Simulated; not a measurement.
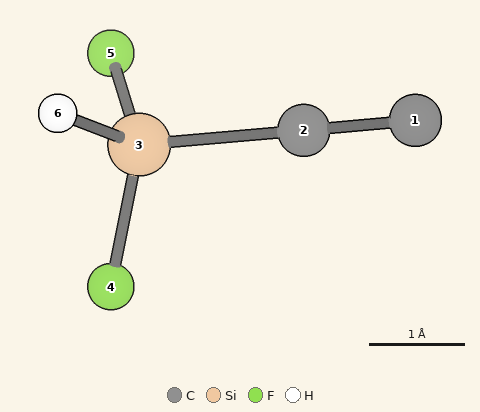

Fig. 1: The structure as given in the input (ball-and-stick view, seen at a tilt; atoms are numbered from 1 in the order of the input). Bond lengths as drawn: C–C 1.23 Å, C–Si 1.81 Å, F–Si 1.61 Å and H–Si 1.42 Å.

**C₂HF₂Si: frequency calculation**

The run: frequency calculation of C₂HF₂Si, multiplicity 2, SMILES [C]#C[SiH](F)F. Method and program: HF/STO-3G, UHF.

The geometry was optimised with HF/STO-3G. Figures and captions count atoms from 1; the log counts them from 0 in places.

## The input
```yaml
basis:
  gaussian:
    orbitals: STO-3G
crystal:
  periodic: [false, false, false]
  atoms:
    - {symbol: C, position_ang: [0.863796, -2.098130, 1.060178]}
    - {symbol: C, position_ang: [0.440164, -1.063750, 0.546338]}
    - {symbol: Si, position_ang: [-0.184207, 0.463692, -0.192626]}
    - {symbol: F, position_ang: [-1.494327, 0.153001, -1.067142]}
    - {symbol: F, position_ang: [0.902602, 1.063170, -1.211053]}
    - {symbol: H, position_ang: [-0.485928, 1.418116, 0.818305]}
magnetization:
  spin_polarized: true
  initial_magnetization: 1
hamiltonian:
  xc: hf
phonons:
  temperatures:
    t_min: 298.15
    t_max: 298.15
    t_step: 1
```

Run on 1 thread of Arm Neoverse V1, 24 GiB of memory available, shared host.

Launch command:
```bash
dft run molecule.yaml --threads 1 --pin off --max-ram 3480MiB --events-out events.jsonl --progress --plain --runs-dir runs
```

## Log
```
Functional definition: HF
  name "HF"
  exchange = exact_x
  correlation = 0
429 factors; integrals over basis functions are off by at most 9.9e-6 eV
mean field evaluation 1: about -15150.5178 eV, gradient 2.0e1 eV
mean field evaluation 2: about -15150.5541 eV, gradient 2.0e1 eV
mean field evaluation 4: about -15154.3705 eV, gradient 4.1e0 eV
mean field evaluation 8: about -15154.6941 eV, gradient 4.4e-1 eV
mean field evaluation 16: about -15155.7890 eV, gradient 2.4e-1 eV
mean field evaluation 32: about -15155.7814 eV, gradient 1.4e-1 eV
mean field evaluation 64: about -15144.2694 eV, gradient 2.9e0 eV
mean field evaluation 96: about -15153.8211 eV, gradient 3.8e0 eV
mean field evaluation 128: about -15150.5207 eV, gradient 2.0e1 eV
mean field -15155.78165521 eV, -556.9647028713 hartree, gradient 2.7e-5 eV, S^2 1.385028; 3 other end points of the search recorded, 0 dependent functions left out
the calculation of the forces begins
reference -15155.78165521 eV, -556.9647028713 hartree; 23, 22 occupied and 7, 8 virtual orbitals, 429 factors
these checks for a lower state are left out or cut short: stability, starts, cluster_reference, orbital_swaps, neighbouring_geometries, increment
429 factors; integrals over basis functions are off by at most 9.9e-6 eV
mean field -15155.78147096 eV, -556.9646961003 hartree, gradient 4.3e-6 eV, S^2 1.395080; 0 other end points of the search recorded, 0 dependent functions left out
[... from here on the field's lines of each further geometry are left out, up to the last ...]
the calculation of the forces begins
reference -15155.78162349 eV, -556.9647017055 hartree; 23, 22 occupied and 7, 8 virtual orbitals, 429 factors
these checks for a lower state are left out or cut short: stability, starts, cluster_reference, orbital_swaps, neighbouring_geometries, increment
429 factors; integrals over basis functions are off by at most 9.8e-6 eV
mean field -15155.78162283 eV, -556.9647016811 hartree, gradient 4.3e-6 eV, S^2 1.385045; 0 other end points of the search recorded, 0 dependent functions left out
the calculation of the forces begins
reference -15155.78162283 eV, -556.9647016811 hartree; 23, 22 occupied and 7, 8 virtual orbitals, 429 factors
Total energy: -15155.78165521 eV, -556.9647028713 hartree
Atom 0 at     0.863796    -2.098130     1.060178 Å, force    -0.000187     0.000454    -0.000238 eV/Å
Atom 1 at     0.440164    -1.063750     0.546338 Å, force     0.000216    -0.000481     0.000559 eV/Å
Atom 2 at    -0.184207     0.463692    -0.192626 Å, force     0.000042    -0.000165    -0.000335 eV/Å
Atom 3 at    -1.494327     0.153001    -1.067142 Å, force    -0.000171     0.000082    -0.000079 eV/Å
Atom 4 at     0.902602     1.063170    -1.211053 Å, force     0.000065     0.000171    -0.000094 eV/Å
Atom 5 at    -0.485928     1.418116     0.818305 Å, force     0.000034    -0.000061     0.000187 eV/Å
Dipole moment:     0.011830     0.007610     0.245163 e Å
Vibrations: 142.10 178.34 321.10 385.78 437.49 701.49 925.79 972.18 1050.40 1094.67 1900.95 2881.86 cm⁻¹, zero-point energy 0.681426 eV
```

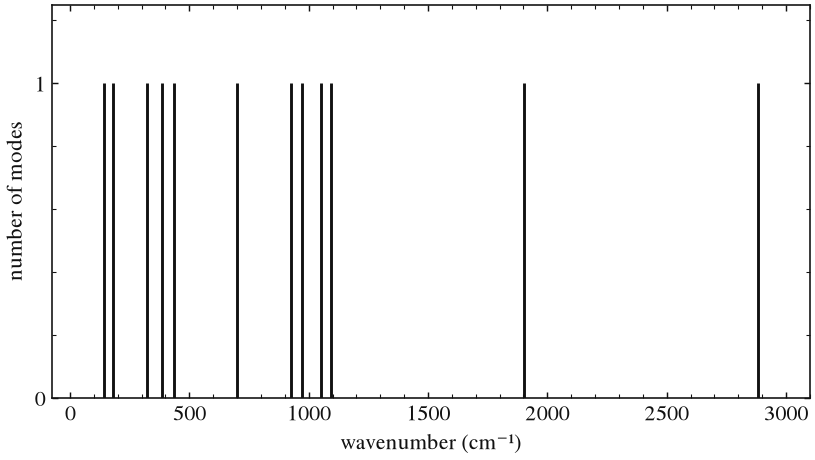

Fig. 2: Harmonic vibrational wavenumbers from the force constants; neighbouring modes closer than 12 cm⁻¹ are counted in one stick. 12 modes from 142 to 2882 cm⁻¹, none imaginary.

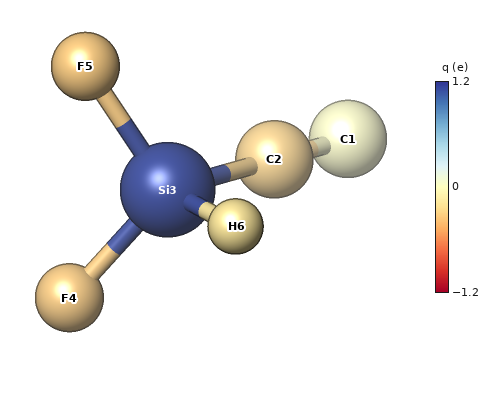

Fig. 3: Mulliken charges, as the colour of each atom (ball-and-stick view, seen at a tilt; atoms are numbered from 1 in the order of the input; Mulliken charges depend strongly on the basis). By element: C −0.30 to +0.01, Si +1.12, F −0.33 and H −0.17 e.

## Summary

- outcome: converged
- total energy: −556.964703 hartree
- basis functions: 30
- largest force: 0.001 eV/Å
- ⟨S²⟩: 1.385
- zero-point energy: 0.025042 hartree
- dipole moment: 1.18 D
- wavenumbers, lowest and highest: 142 and 2882 cm⁻¹
- wall time: 9.9 s
- peak memory: 0.09 GiB

## Notes

⟨S²⟩ is 1.39 against 0.75 for a pure state: the solution is spin-contaminated.
